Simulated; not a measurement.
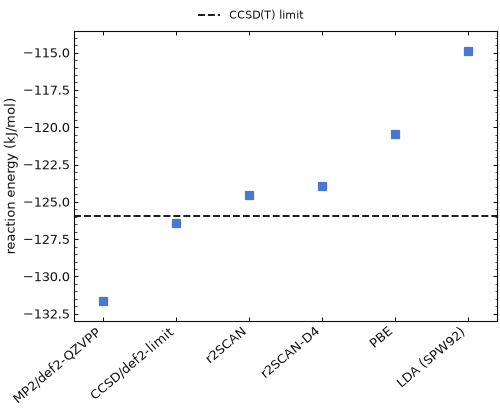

Electronic reaction energy of C₂H₇AlFN (C[CH2][Al]([NH2])[F]) + H₂Te ([TeH2]) → AlNH₃TeF ([NH2][Al]([F])[TeH]) + C₂H₆ (CC) (SMILES in brackets) at several levels (functionals in def2-TZVPP unless a basis is named), isolated molecules at PBE0-D4 triple-zeta geometries, minima by their frequencies, no zero-point or thermal terms. The line is frozen-core CCSD(T) at the basis limit (MP2 extrapolated from triple and quadruple zeta, plus CCSD(T) less MP2 in a smaller set). No dispersion term is added to r2SCAN and PBE. The distance of MP2/def2-QZVPP to the limit includes basis error. Core potentials past Kr. The limit lies 4.9 kJ/mol from CCSD(T)/def2-TZVPP, so the line itself is uncertain by a part of that.

**Which level comes closest to the line (CCSD(T) limit), and which misses most?**

Closest CCSD/def2-limit (−126.4 kJ/mol), against −125.9 kJ/mol; farthest LDA (SPW92) (−114.9 kJ/mol).

**What range do the values span, the line included?**

From −131.6 kJ/mol (MP2/def2-QZVPP) to −114.9 kJ/mol (LDA (SPW92)).

Note: outer-core shells are correlated without core-valence functions, which makes the correlated values less sure; spin-orbit coupling is left out, and with Te it can shift these values; one conformer of each flexible molecule.
